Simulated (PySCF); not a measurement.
# triplet HOF: levels of theory compared

Wanted: a comparison of 6 runs (U-r2SCAN/aug-cc-pVTZ, UB3LYP/aug-cc-pVTZ, UM06-L/aug-cc-pVTZ, UPBE0/aug-cc-pVTZ, USVWN5/aug-cc-pVTZ, UTPSS/aug-cc-pVTZ) of triplet HOF. The job is set up through a Python script.

The results are computed with PySCF 2.14.0.

1 further run of the same task is left out (set aside as unsound or not needed).

## (1) The molecule

HOF: 3 atoms, total charge 0, spin state triplet. SMILES of the parent species: `OF`. The shape is that of a PBE0-D4/def2-TZVP optimisation. That shape belongs to the parent species and isn't relaxed for this state.

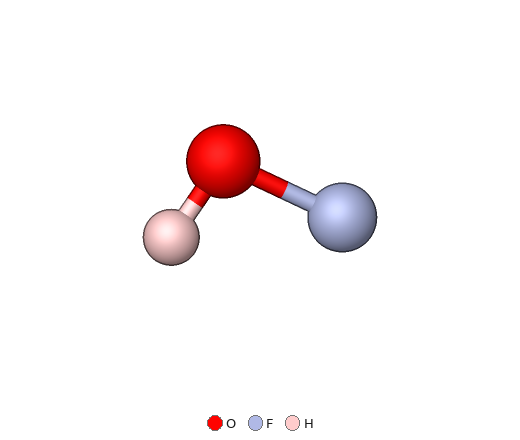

Viewed from a chosen angle; oxygen red, fluorine light blue, hydrogen pink.

## (2) The energy at U-r2SCAN/aug-cc-pVTZ (run 1)

Contents of mol.xyz:

```xyz
3
FHO
O      0.430590    -0.210340     0.216330
F     -0.221910     1.014620    -0.010980
H     -0.208690    -0.804280    -0.205350
```

Contents of calc.py:

```python
from pyscf import gto, dft

mol = gto.M(
    atom='mol.xyz',
    spin=2,
    basis='aug-cc-pvtz',
    verbose=3,
    max_memory=1860,
)

mf = dft.UKS(mol)
mf.xc = 'r2scan'
mf.conv_tol = 1e-10
mf.grids.level = 5
mf.kernel()
if not mf.converged:
    mf = mf.newton().run(mf.mo_coeff, mf.mo_occ)

e_tot = mf.e_tot
print(f'total energy: {e_tot:.8f} hartree')
```

Command:

```console
OMP_NUM_THREADS=1 python calc.py
```

What it wrote:

```text
WARN: HOMO -0.138794858438345 >= LUMO -0.344961137508053

WARN: HOMO -0.0697870049062832 >= LUMO -0.16328723440814

WARN: HOMO -0.143952519389318 >= LUMO -0.221310614085565

WARN: HOMO -0.155816251308158 >= LUMO -0.23445987220461

WARN: HOMO -0.143770199538157 >= LUMO -0.217477756038907

WARN: HOMO -0.145455950550931 >= LUMO -0.217036112226783

WARN: HOMO -0.145400964268914 >= LUMO -0.21656396369981

WARN: HOMO -0.145374064318919 >= LUMO -0.21648644196272

WARN: HOMO -0.145357637684489 >= LUMO -0.216457619981924

WARN: HOMO -0.145361101084834 >= LUMO -0.216462597467645

WARN: HOMO -0.145361674216106 >= LUMO -0.216463210147257

WARN: HOMO -0.145360965092891 >= LUMO -0.21646282956335

converged SCF energy = -175.401740543525  <S^2> = 2.0098618  2S+1 = 3.0065673
total energy: -175.40174054 hartree
```

Wall time 72 s (1 thread of Arm Neoverse V2, shared host); peak memory 0.65 GiB.

## (3) A single-point energy at UB3LYP/aug-cc-pVTZ (run 2)

Contents of geometry.xyz:

```xyz
3
FHO
O      0.430590    -0.210340     0.216330
F     -0.221910     1.014620    -0.010980
H     -0.208690    -0.804280    -0.205350
```

Contents of calc.py:

```python
from pyscf import gto, dft

molecule = gto.M(
    atom='geometry.xyz',
    basis='aug-cc-pvtz',
    max_memory=1860,
    verbose=4,
    spin=2,
)

mf = dft.UKS(molecule, xc='b3lyp')
mf.grids.level = 5
mf.conv_tol = 1e-10
mf.kernel()
if not mf.converged:
    mf = mf.newton().run(mf.mo_coeff, mf.mo_occ)

e_final = mf.e_tot
print('Final energy', e_final)
```

Command:

```console
OMP_NUM_THREADS=1 python calc.py
```

What it wrote:

```text
PySCF version 2.14.0

[INPUT] num. atoms = 3
[INPUT] num. electrons = 18
[INPUT] charge = 0
[INPUT] spin (= nelec alpha-beta = 2S) = 2
[INPUT] symmetry False subgroup None
[INPUT] Mole.unit = angstrom
[INPUT] Symbol           X                Y                Z      unit          X                Y                Z       unit  Magmom
[INPUT]  1 O      0.430590000000  -0.210340000000   0.216330000000 AA    0.813697171976  -0.397484993041   0.408804452527 Bohr   0.0
[INPUT]  2 F     -0.221910000000   1.014620000000  -0.010980000000 AA   -0.419349124302   1.917353920506  -0.020749192848 Bohr   0.0
[INPUT]  3 H     -0.208690000000  -0.804280000000  -0.205350000000 AA   -0.394366944935  -1.519868927465  -0.388055259679 Bohr   0.0

[... 47 lines left out ...]
[... the frontier-level lines of each cycle are left out ...]
[... 11 lines left out ...]
[... 11 lines left out ...]
[... 11 lines left out ...]
[... 11 lines left out ...]
[... 1 line left out ...]
cycle= 10 E= -175.476187636899  delta_E= -2.15e-09  |g|= 1.59e-05  |ddm|= 5.77e-05


cycle= 11 E= -175.476187637066  delta_E= -1.67e-10  |g|= 6.9e-06  |ddm|= 1.55e-05


cycle= 12 E= -175.476187637092  delta_E= -2.57e-11  |g|= 3.82e-06  |ddm|= 9.86e-06


Extra cycle  E= -175.476187637072  delta_E= 2e-11  |g|= 8.89e-06  |ddm|= 5.55e-06
converged SCF energy = -175.476187637072  <S^2> = 2.0091467  2S+1 = 3.0060916
Final energy -175.4761876370717
```

Run time: 22 s. Hardware: 1 thread of Arm Neoverse V2, shared host; peak memory 0.6 GiB.

Runs 3 to 5 aren't shown in full; the table further down has their settings and results.

## (4) A single-point energy at UTPSS/aug-cc-pVTZ (run 6)

Contents of input.xyz:

```xyz
3

O      0.430590    -0.210340     0.216330
F     -0.221910     1.014620    -0.010980
H     -0.208690    -0.804280    -0.205350
```

Contents of run.py:

```python
from pyscf import gto, dft

mol = gto.M(
    atom='input.xyz',
    max_memory=1860,
    verbose=4,
    basis='aug-cc-pvtz',
    spin=2,
)

mf = dft.UKS(mol, xc='tpss')
mf.grids.level = 5
mf.conv_tol = 1e-10
mf.kernel()
if not mf.converged:
    mf = mf.newton().run(mf.mo_coeff, mf.mo_occ)

etot = mf.e_tot
print('Final energy', etot)
```

Command:

```console
OMP_NUM_THREADS=1 python run.py
```

What it wrote:

```text
PySCF version 2.14.0

[INPUT] num. atoms = 3
[INPUT] num. electrons = 18
[INPUT] charge = 0
[INPUT] spin (= nelec alpha-beta = 2S) = 2
[INPUT] symmetry False subgroup None
[INPUT] Mole.unit = angstrom
[INPUT] Symbol           X                Y                Z      unit          X                Y                Z       unit  Magmom
[INPUT]  1 O      0.430590000000  -0.210340000000   0.216330000000 AA    0.813697171976  -0.397484993041   0.408804452527 Bohr   0.0
[INPUT]  2 F     -0.221910000000   1.014620000000  -0.010980000000 AA   -0.419349124302   1.917353920506  -0.020749192848 Bohr   0.0
[INPUT]  3 H     -0.208690000000  -0.804280000000  -0.205350000000 AA   -0.394366944935  -1.519868927465  -0.388055259679 Bohr   0.0

[... 42 lines left out ...]
[... the frontier-level lines of each cycle are left out ...]
[... 11 lines left out ...]
[... 11 lines left out ...]
[... 11 lines left out ...]
[... 11 lines left out ...]
[... 1 line left out ...]
cycle= 9 E= -175.495062877227  delta_E= -1.4e-08  |g|= 3.41e-05  |ddm|= 0.000197


cycle= 10 E= -175.495062877851  delta_E= -6.25e-10  |g|= 8.85e-06  |ddm|= 3.99e-05


cycle= 11 E= -175.495062877886  delta_E= -3.43e-11  |g|= 1.71e-06  |ddm|= 8.35e-06


Extra cycle  E= -175.495062877883  delta_E= 2.7e-12  |g|= 3.76e-06  |ddm|= 2.66e-06
converged SCF energy = -175.495062877883  <S^2> = 2.0059537  2S+1 = 3.0039665
Final energy -175.49506287788307
```

It took 66 s on 1 thread of Arm Neoverse V2, shared host; peak memory 0.65 GiB.

## (5) Overview of the runs

```csv
run,level,energy (Eh),dipole moment (D),HOMO energy (eV),⟨S²⟩,wall time
1,U-r2SCAN/aug-cc-pVTZ,-175.401741,1.98,-3.96,2.010,72 s
2,UB3LYP/aug-cc-pVTZ,-175.476188,2.03,-5.23,2.009,22 s
3,UM06-L/aug-cc-pVTZ,-175.438369,1.97,-3.77,2.012,70 s
4,UPBE0/aug-cc-pVTZ,-175.298710,2.08,-5.49,2.010,23 s
5,USVWN5/aug-cc-pVTZ,-174.307293,1.86,-3.59,2.005,15 s
6,UTPSS/aug-cc-pVTZ,-175.495063,1.90,-3.59,2.006,66 s
```

## (6) Outcome

| quantity | value |
| --- | --- |
| run 6: total energy | -175.49506 Eh |
| run 6: dipole moment | 1.90 D |
| run 6: HOMO energy (highest over α and β) | -3.59 eV |
| run 6: ⟨S²⟩ | 2.006 |

**Reading.** The dipole moment (its size) runs from 1.86 D (USVWN5/aug-cc-pVTZ) to 2.08 D (UPBE0/aug-cc-pVTZ). Totals of different functionals can't be ranked against each other. All runs together took 4.5 min, the longest 72 s.
